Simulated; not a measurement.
Geometry relaxation of CH6GaO

System: CH6GaO, multiplicity 2.
Method: UKS r2SCAN/def2-SVP.

The input holds or restrains some coordinates. It belongs to a series of runs on one base structure; here: pulled along the bonds that form and break, towards end A.

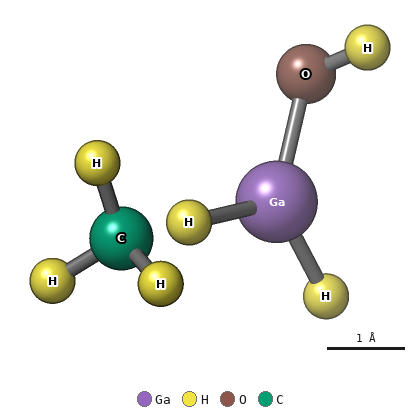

The input geometry (ball-and-stick view, seen at a tilt). Sticks mark near contacts. Bond lengths as drawn: C–H 1.11 Å, Ga–H 1.57 to 1.82 Å, Ga–O 1.79 Å and H–O 1.01 Å.

### Input file
```yaml
crystal:
  periodic: [false, false, false]
  atoms:
    - { symbol: Ga, position_ang: [0.0, 0.0, 0.0] }
    - { symbol: H, position_ang: [0.0, 0.0, 1.82] }
    - { symbol: O, position_ang: [1.5501, 0.0, -0.895] }
    - { symbol: H, position_ang: [1.85, -0.9519, -1.0499] }
    - { symbol: H, position_ang: [-1.3596, 0.0, -0.785] }
    - { symbol: C, position_ang: [0.0, 0.0, 3.23] }
    - { symbol: H, position_ang: [-0.5653, -0.8805, 3.6005] }
    - { symbol: H, position_ang: [1.0452, -0.0494, 3.6005] }
    - { symbol: H, position_ang: [-0.4798, 0.9298, 3.6005] }
magnetization:
  spin_polarized: true
  initial_magnetization: 1
basis:
  gaussian: { orbitals: def2-SVP }
hamiltonian:
  xc: r2scan
relax:
  f_tol: 0.15
  max_steps: 25
  restrain:
    - { distance: [1, 5], at: 2.31, k: 30.0 }
    - { distance: [0, 1], at: 1.57, k: 30.0 }
```

Hardware: 4 threads of AMD EPYC (Zen 3), 32 GiB of memory available, shared host.

Run as:
```bash
dft run input.yaml --threads 4 --pin off --max-ram 5120MiB --backend cpu --events-out ev --progress --plain --runs-dir out
```

### Output
```
The last accepted step is kept in [file] (removed where the run ends without a failure and the disk answers)
Engine: dft, x86_64-unknown-linux-gnu
Functional definition: r2SCAN
  parameter k0 = 0.174
  parameter k1 = 0.065
  parameter a1 = 4.9479
  exchange = r2scan_x(k0 = k0, k1 = k1, a1 = a1)
  correlation = r2scan_c
1004 factors; their error is unknown
mean field evaluation 1: about -55536.3651 eV, gradient 5.1e1 eV
mean field evaluation 2: about -55463.8195 eV, gradient 1.2e2 eV
mean field evaluation 4: about -55546.3868 eV, gradient 1.1e1 eV
mean field evaluation 8: about -55547.0006 eV, gradient 1.3e-1 eV
mean field evaluation 16: about -55546.9633 eV, gradient 4.9e-4 eV
mean field -55546.96325404 eV, -2041.3132485021 hartree, gradient 5.0e-5 eV, S^2 0.759652; 1 other end points of the search recorded, 0 dependent functions left out
the calculation of the forces begins
reference -55546.96326884 eV, -2041.3132490458 hartree; 26, 25 occupied and 64, 65 virtual orbitals, 1004 factors
relax step   1: F+E_penalty+E_count = -55546.96325404 eV  Δ(F+E_penalty+E_count) = +0.000e0 eV  max|allowed force component| = 2.695e0 eV/Å  E_restraint = 13.08750000 eV  max|allowed force component, restraints' pulls added| = 3.181e1 eV/Å  Δτ_max = 0.0000 Å  (48 SCF iters, accepted)
  distance H 1 - C 5 = 1.4100 Å
  distance Ga 0 - H 1 = 1.8200 Å
these checks for a lower state are left out or cut short: starts, cluster_reference, orbital_swaps, neighbouring_geometries, increment
1004 factors; their error is unknown
mean field -55546.62013065 eV, -2041.3006389501 hartree, gradient 1.3e-5 eV, S^2 0.760839; 0 other end points of the search recorded, 0 dependent functions left out
the calculation of the forces begins
reference -55546.62014522 eV, -2041.3006394853 hartree; 26, 25 occupied and 64, 65 virtual orbitals, 1004 factors
relax step   2: F+E_penalty+E_count = -55546.62013065 eV  Δ(F+E_penalty+E_count) = +3.431e-1 eV  max|allowed force component| = 1.064e0 eV/Å  E_restraint = 4.63843444 eV  max|allowed force component, restraints' pulls added| = 1.754e1 eV/Å  Δτ_max = 0.1919 Å  (39 SCF iters, accepted)
  distance H 1 - C 5 = 1.7564 Å
  distance Ga 0 - H 1 = 1.6221 Å
these checks for a lower state are left out or cut short: starts, cluster_reference, orbital_swaps, neighbouring_geometries, increment
1004 factors; their error is unknown
mean field evaluation 32: about -55546.1516 eV, gradient 7.1e0 eV
mean field -55546.59014605 eV, -2041.2995370364 hartree, gradient 2.1e-5 eV, S^2 0.756618; 0 other end points of the search recorded, 0 dependent functions left out
the calculation of the forces begins
reference -55546.59016061 eV, -2041.2995375712 hartree; 26, 25 occupied and 64, 65 virtual orbitals, 1004 factors
relax step   3: F+E_penalty+E_count = -55546.59014605 eV  Δ(F+E_penalty+E_count) = +2.998e-2 eV  max|allowed force component| = 1.055e0 eV/Å  E_restraint = 0.67238426 eV  max|allowed force component, restraints' pulls added| = 6.201e0 eV/Å  Δτ_max = 0.1949 Å  (38 SCF iters, accepted)
  distance H 1 - C 5 = 2.1090 Å
  distance Ga 0 - H 1 = 1.5036 Å
these checks for a lower state are left out or cut short: starts, cluster_reference, orbital_swaps, neighbouring_geometries, increment
1004 factors; their error is unknown
mean field -55546.61074094 eV, -2041.3002938844 hartree, gradient 2.9e-5 eV, S^2 0.756245; 0 other end points of the search recorded, 0 dependent functions left out
the calculation of the forces begins
reference -55546.61075564 eV, -2041.3002944249 hartree; 26, 25 occupied and 64, 65 virtual orbitals, 1004 factors
relax step   4: F+E_penalty+E_count = -55546.61074094 eV  Δ(F+E_penalty+E_count) = -2.059e-2 eV  max|allowed force component| = 9.474e-1 eV/Å  E_restraint = 0.00273131 eV  max|allowed force component, restraints' pulls added| = 9.474e-1 eV/Å  Δτ_max = 0.1938 Å  (34 SCF iters, accepted)
  distance H 1 - C 5 = 2.3064 Å
  distance Ga 0 - H 1 = 1.5570 Å
these checks for a lower state are left out or cut short: starts, cluster_reference, orbital_swaps, neighbouring_geometries, increment
1004 factors; their error is unknown
mean field -55546.72674901 eV, -2041.3045571026 hartree, gradient 2.4e-5 eV, S^2 0.756420; 0 other end points of the search recorded, 0 dependent functions left out
the calculation of the forces begins
reference -55546.72676386 eV, -2041.3045576480 hartree; 26, 25 occupied and 64, 65 virtual orbitals, 1004 factors
relax step   5: F+E_penalty+E_count = -55546.72674901 eV  Δ(F+E_penalty+E_count) = -1.160e-1 eV  max|allowed force component| = 1.373e0 eV/Å  E_restraint = 0.00058029 eV  max|allowed force component, restraints' pulls added| = 1.373e0 eV/Å  Δτ_max = 0.2000 Å  (40 SCF iters, accepted)
  distance H 1 - C 5 = 2.3159 Å
  distance Ga 0 - H 1 = 1.5681 Å
these checks for a lower state are left out or cut short: starts, cluster_reference, orbital_swaps, neighbouring_geometries, increment
1004 factors; their error is unknown
mean field -55546.87677697 eV, -2041.3100705284 hartree, gradient 2.1e-5 eV, S^2 0.756360; 0 other end points of the search recorded, 0 dependent functions left out
the calculation of the forces begins
reference -55546.87679178 eV, -2041.3100710727 hartree; 26, 25 occupied and 64, 65 virtual orbitals, 1004 factors
relax step   6: F+E_penalty+E_count = -55546.87677697 eV  Δ(F+E_penalty+E_count) = -1.500e-1 eV  max|allowed force component| = 1.016e0 eV/Å  E_restraint = 0.00045989 eV  max|allowed force component, restraints' pulls added| = 1.016e0 eV/Å  Δτ_max = 0.2000 Å  (38 SCF iters, accepted)
  distance H 1 - C 5 = 2.3154 Å
  distance Ga 0 - H 1 = 1.5711 Å
these checks for a lower state are left out or cut short: starts, cluster_reference, orbital_swaps, neighbouring_geometries, increment
1004 factors; their error is unknown
mean field evaluation 64: about -55547.0088 eV, gradient 3.2e-1 eV
mean field -55546.97326953 eV, -2041.3136165645 hartree, gradient 2.5e-5 eV, S^2 0.756256; 0 other end points of the search recorded, 0 dependent functions left out
the calculation of the forces begins
reference -55546.97328425 eV, -2041.3136171054 hartree; 26, 25 occupied and 64, 65 virtual orbitals, 1004 factors
relax step   7: F+E_penalty+E_count = -55546.97326953 eV  Δ(F+E_penalty+E_count) = -9.649e-2 eV  max|allowed force component| = 4.280e-1 eV/Å  E_restraint = 0.00057108 eV  max|allowed force component, restraints' pulls added| = 4.280e-1 eV/Å  Δτ_max = 0.2000 Å  (37 SCF iters, accepted)
  distance H 1 - C 5 = 2.3159 Å
  distance Ga 0 - H 1 = 1.5719 Å
these checks for a lower state are left out or cut short: starts, cluster_reference, orbital_swaps, neighbouring_geometries, increment
1004 factors; their error is unknown
mean field -55546.99411901 eV, -2041.3143827685 hartree, gradient 1.2e-5 eV, S^2 0.756256; 0 other end points of the search recorded, 0 dependent functions left out
the calculation of the forces begins
reference -55546.99413373 eV, -2041.3143833095 hartree; 26, 25 occupied and 64, 65 virtual orbitals, 1004 factors
relax step   8: F+E_penalty+E_count = -55546.99411901 eV  Δ(F+E_penalty+E_count) = -2.085e-2 eV  max|allowed force component| = 1.325e-1 eV/Å  E_restraint = 0.00034908 eV  max|allowed force component, restraints' pulls added| = 5.142e-2 eV/Å  Δτ_max = 0.0988 Å  (33 SCF iters, accepted)
  distance H 1 - C 5 = 2.3148 Å
  distance Ga 0 - H 1 = 1.5703 Å
1004 factors; their error is unknown
mean field evaluation 96: about -55546.9941 eV, gradient 7.0e-5 eV
```

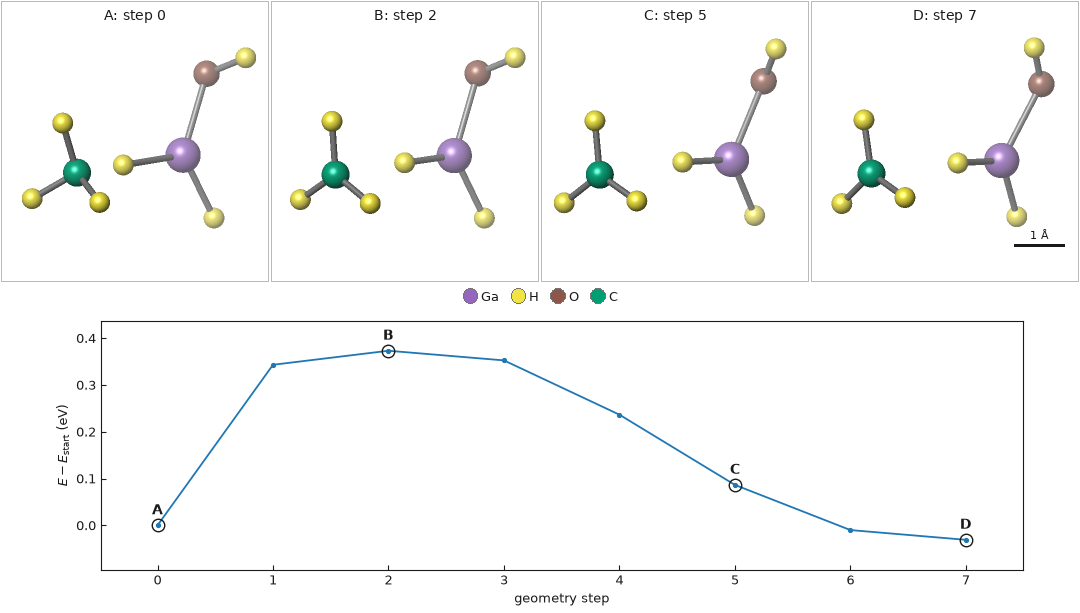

Frames of the restrained relaxation (ball-and-stick view, seen at a tilt) above the curves, on which the letters mark them (the first geometry is step 0 here and step 1 in the log).

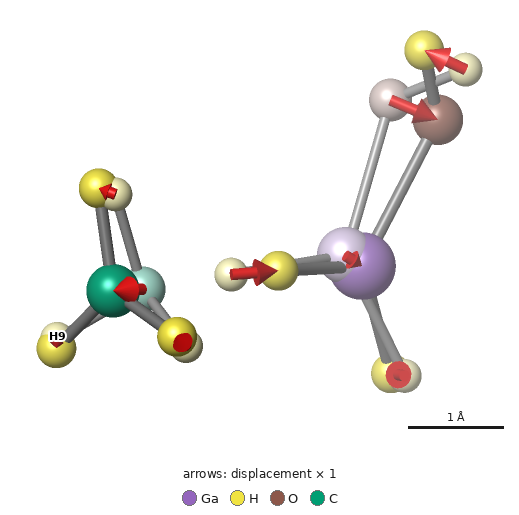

Start (faint) and end (solid) with the displacements as red arrows, at true length (ball-and-stick view, seen at a tilt). The two geometries are laid on each other by the best rigid fit. The energy falls by 0.031 eV in 7 geometry steps. The largest force component goes from 2.7 to 0.13 eV/Å. The atom that moves furthest after the best rigid fit is O3 (0.54 Å). Largest moves by element: O 0.54 Å, H 0.52 Å, C 0.45 Å, Ga 0.22 Å. Distances before and after: Ga1–H2 1.820 → 1.570 Å, O3–H4 1.010 → 0.966 Å, C6–H7 1.110 → 1.090 Å, Ga1–H5 1.570 → 1.556 Å. Among the angles that change: H7–C6–H8 109.4° → 119.9°, H2–Ga1–H5 120.0° → 129.2°, O3–Ga1–H5 120.0° → 112.0°. (Atoms are counted from 1 in the order of the input.)

```
mean field -55546.99411901 eV, -2041.3143827685 hartree, gradient 1.3e-5 eV, S^2 0.756256; 1 other end points of the search recorded, 0 dependent functions left out
the calculation of the forces begins
reference -55546.99413373 eV, -2041.3143833095 hartree; 26, 25 occupied and 64, 65 virtual orbitals, 1004 factors
Total energy: -55546.99413373 eV, -2041.3143833095 hartree
Atom 0 at    -0.127365    -0.065162    -0.166967 Å, force     0.003563    -0.032905    -0.021680 eV/Å
Atom 1 at    -0.009182    -0.277408     1.384449 Å, force     0.005245     0.004377    -0.119181 eV/Å
Atom 2 at     1.305119    -0.379889    -1.192225 Å, force     0.027185    -0.014596     0.000897 eV/Å
Atom 3 at     2.089476    -0.690840    -0.721225 Å, force    -0.051421     0.025980     0.001322 eV/Å
Atom 4 at    -1.350958     0.405075    -1.005369 Å, force     0.010082     0.009456    -0.005575 eV/Å
Atom 5 at     0.033272     0.011657     3.680751 Å, force     0.002545     0.011343     0.132453 eV/Å
Atom 6 at    -0.449814    -0.956802     3.810313 Å, force    -0.002835    -0.006176     0.006266 eV/Å
Atom 7 at     1.120932     0.083281     3.696101 Å, force     0.007020     0.000782     0.004090 eV/Å
Atom 8 at    -0.570879     0.918087     3.635773 Å, force    -0.001383     0.001740     0.001410 eV/Å
Dipole moment:     0.080911    -0.066904     0.331163 e Å
```

### Trajectory as extended XYZ (Å, eV, eV/Å), 8 frames, from step=1 to step=8
```
9
Properties=species:S:1:pos:R:3:forces:R:3 step=1 energy=-55546.96325
Ga    0.0000    0.0000    0.0000   -0.1789   0.1008   0.0153
H     0.0000    0.0000    1.8200    0.0813   0.0327   2.6945
O     1.5501    0.0000   -0.8950    0.7871  -1.9267  -0.5684
H     1.8500   -0.9519   -1.0499   -0.3360   1.7999   0.1903
H    -1.3596    0.0000   -0.7850   -0.3237   0.0174  -0.3669
C     0.0000    0.0000    3.2300   -0.0112  -0.0282  -0.8344
H    -0.5653   -0.8805    3.6005    0.1180   0.2002  -0.3613
H     1.0452   -0.0494    3.6005   -0.2396   0.0152  -0.3907
H    -0.4798    0.9298    3.6005    0.1030  -0.2112  -0.3783
9
Properties=species:S:1:pos:R:3:forces:R:3 step=2 energy=-55546.62013
Ga   -0.0001    0.0013    0.0060   -0.3458  -0.0085  -0.0690
H     0.0016    0.0006    1.6281    0.1492   0.0614   0.6269
O     1.5529   -0.0123   -0.8993    0.2439  -1.0639  -0.1937
H     1.8503   -0.9415   -1.0496   -0.0901   0.9738   0.0462
H    -1.3637    0.0004   -0.7907    0.0572   0.0503  -0.1807
C    -0.0002   -0.0003    3.3845    0.0033  -0.0078  -0.0298
H    -0.5748   -0.8950    3.6145   -0.1362  -0.1981  -0.0565
H     1.0623   -0.0502    3.6140    0.2284  -0.0082  -0.0751
H    -0.4878    0.9450    3.6141   -0.1098   0.2009  -0.0684
9
Properties=species:S:1:pos:R:3:forces:R:3 step=3 energy=-55546.59015
Ga   -0.0127   -0.0012   -0.0330   -0.1644  -0.0422  -0.7403
H     0.0069    0.0033    1.4704    0.1665   0.0748   1.0550
O     1.5568   -0.0227   -0.9034   -0.0500  -0.2691  -0.0961
H     1.8531   -0.9328   -1.0516    0.1752   0.1814  -0.1053
H    -1.3626    0.0024   -0.7987   -0.1225   0.0593  -0.3874
C    -0.0004   -0.0005    3.5794    0.0199   0.0035   0.1699
H    -0.5856   -0.9116    3.6200   -0.1346  -0.1978   0.0393
H     1.0818   -0.0510    3.6191    0.2192  -0.0092   0.0294
H    -0.4967    0.9621    3.6194   -0.1093   0.1992   0.0355
9
Properties=species:S:1:pos:R:3:forces:R:3 step=4 energy=-55546.61074
Ga   -0.0347   -0.0200   -0.0881   -0.1266   0.0530   0.0846
H     0.0302    0.0193    1.4671    0.0376   0.0175   0.0530
O     1.5424   -0.0341   -0.9458   -0.1279  -0.1924  -0.0881
H     1.8832   -0.9288   -1.0757    0.1843   0.0926  -0.0821
H    -1.3751    0.0126   -0.8892    0.0326   0.0292  -0.1855
C    -0.0008   -0.0003    3.7732   -0.0269  -0.0147  -0.5852
H    -0.6037   -0.9363    3.6281    0.5344   0.8376   0.2690
H     1.1092   -0.0529    3.6251   -0.9474   0.0441   0.2654
H    -0.5100    0.9886    3.6270    0.4399  -0.8669   0.2691
9
Properties=species:S:1:pos:R:3:forces:R:3 step=5 energy=-55546.72675
Ga   -0.0825   -0.0433   -0.1401    0.0670   0.0543  -0.0325
H     0.0333   -0.0471    1.4237   -0.0604  -0.0564  -0.0669
O     1.4655   -0.0630   -1.0592    0.4646  -1.3730  -0.0701
H     1.9692   -0.9165   -0.9774   -0.4966   1.3016   0.0038
H    -1.3761    0.0606   -1.0126    0.0183   0.0859   0.0053
C     0.0102    0.0064    3.7389   -0.1694   0.4578   0.0522
H    -0.5856   -0.9079    3.6466    0.1242   0.1387   0.0801
H     1.1042   -0.0297    3.6751   -0.2223  -0.0385   0.0594
H    -0.4977    0.9885    3.8266    0.2746  -0.5703  -0.0314
9
Properties=species:S:1:pos:R:3:forces:R:3 step=6 energy=-55546.87678
Ga   -0.1027   -0.0854   -0.1478    0.0173   0.2186  -0.3119
H     0.0135   -0.1685    1.4168   -0.0050  -0.1269  -0.1431
O     1.3653   -0.1828   -1.1841    0.5139  -1.0158   0.2880
H     2.0465   -0.8383   -0.9012   -0.5675   0.8993  -0.1484
H    -1.3388    0.2299   -1.0613    0.0354   0.0303   0.1849
C     0.0143    0.0227    3.7244   -0.0734   0.1084   0.1317
H    -0.5231   -0.9287    3.7319    0.0516   0.0802   0.0256
H     1.1065    0.0350    3.7316   -0.0690  -0.0138   0.0068
H    -0.5408    0.9641    3.8111    0.0967  -0.1803  -0.0335
9
Properties=species:S:1:pos:R:3:forces:R:3 step=7 energy=-55546.97327
Ga   -0.1179   -0.0706   -0.1491    0.0639  -0.1045  -0.0929
H     0.0070   -0.3665    1.3896   -0.0206   0.0183  -0.1563
O     1.3310   -0.2848   -1.1851    0.3222  -0.3646   0.2121
H     2.0797   -0.7570   -0.7715   -0.4280   0.3891  -0.1674
H    -1.3531    0.3898   -0.9823    0.0554   0.0596   0.0526
C     0.0232    0.0323    3.6709   -0.0143   0.0087   0.1697
H    -0.4661   -0.9373    3.7711    0.0146   0.0159   0.0098
H     1.1115    0.0972    3.6891    0.0007  -0.0077  -0.0029
H    -0.5747    0.9448    3.6889    0.0060  -0.0149  -0.0248
9
Properties=species:S:1:pos:R:3:forces:R:3 step=8 energy=-55546.99412
Ga   -0.1274   -0.0652   -0.1670    0.0036  -0.0329  -0.0217
H    -0.0092   -0.2774    1.3844    0.0052   0.0044  -0.1192
O     1.3051   -0.3799   -1.1922    0.0272  -0.0146   0.0009
H     2.0895   -0.6908   -0.7212   -0.0514   0.0260   0.0013
H    -1.3510    0.4051   -1.0054    0.0101   0.0095  -0.0056
C     0.0333    0.0117    3.6808    0.0025   0.0113   0.1325
H    -0.4498   -0.9568    3.8103   -0.0028  -0.0062   0.0063
H     1.1209    0.0833    3.6961    0.0070   0.0008   0.0041
H    -0.5709    0.9181    3.6358   -0.0014   0.0017   0.0014
```

### Results in brief

```json
{"quantity": "outcome", "value": "converged under the restraints of the input"}
{"quantity": "total energy", "value": "−55546.9941 eV"}
{"quantity": "mean-field energy", "value": "−55546.9941 eV"}
{"quantity": "⟨S²⟩", "value": "0.756"}
{"quantity": "largest force (length of the vector) at the end, held atoms and coordinates included", "value": "0.133 eV/Å"}
{"quantity": "wall time", "value": "21 s (CPU time 78 s)"}
{"quantity": "peak memory", "value": "0.23 GiB"}
```
